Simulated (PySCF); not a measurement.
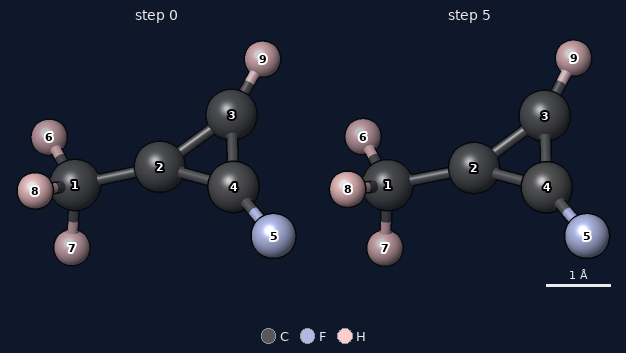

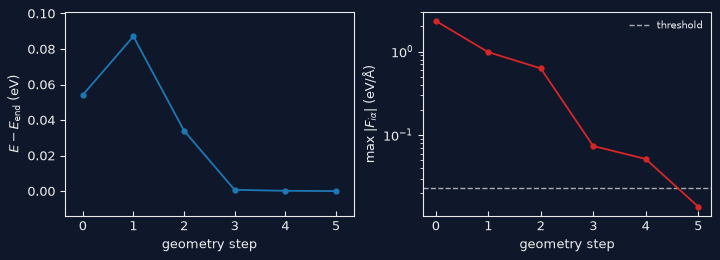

First and last geometry of a relaxation of C4H4F (charge +1), with the history of the run. Style: ball-and-stick. Shown at a tilt.

The start comes from GFN2-xTB.

Theory: PySCF, PBE0-D3(BJ)/def2-SVP geometry optimisation, gas phase. 

Q: Read the history and describe the run.

A: It converged. Over 5 geometry steps the energy falls by 0.054 eV. Largest force component: 2.3 eV/Å at the start, 0.014 eV/Å at the end. H9 moves most after the best rigid fit: 0.038 Å. By element the largest moves are H 0.038 Å, C 0.033 Å, F 0.010 Å. Among the contacts that change: C1–C2 1.425 → 1.455 Å, C2–C4 1.397 → 1.373 Å, C3–H9 1.072 → 1.094 Å, C2–C3 1.403 → 1.389 Å. Bond angles that change, for instance: C4–C3–H9 149.6° → 152.2°, C2–C3–H9 149.8° → 147.7°. The run took roughly 13 core-seconds on a shared host.

```csv
step,"E − E(0), eV","largest force component, eV/Å"
0,0.0000,2.3272
1,0.0330,0.9838
2,-0.0201,0.6294
3,-0.0534,0.0739
4,-0.0540,0.0517
5,-0.0541,0.0139
```
